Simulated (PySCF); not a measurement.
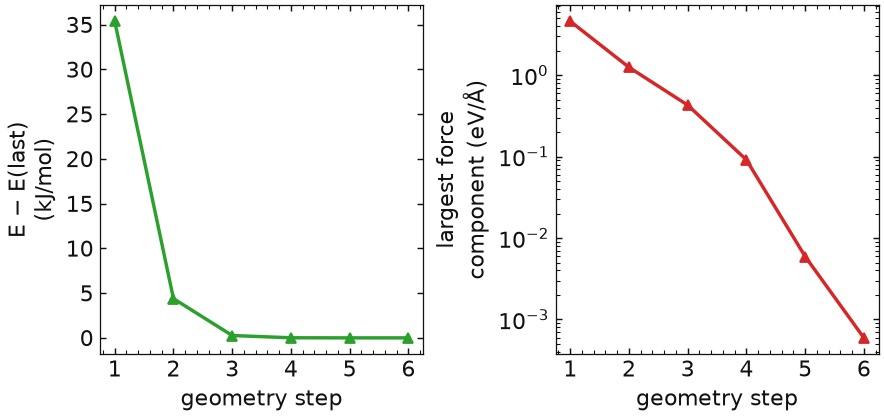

History of a geometry optimisation. The run: ReO2- molecule (charge −1), by PySCF 2.14.0, RKS-based PBE0, Re def2-SVPD with ECP60, O def2-SVPD; non-relativistic Hamiltonian with scalar-relativistic core potentials; density fitting. The start has point group C2v, which is kept. A held symmetry can leave a saddle point.

The optimisation met its thresholds at geometry 6, counting the start as the first. The energy fell by about 35 kJ/mol from the first step to the last. The largest force component goes from about 4.6 eV/Å at the start to 6 × 10⁻⁴ eV/Å at the end.

Run time: the PySCF run behind this (3 atoms in its input) took 4.9 s (wall time) on 4 threads (processor not recorded).
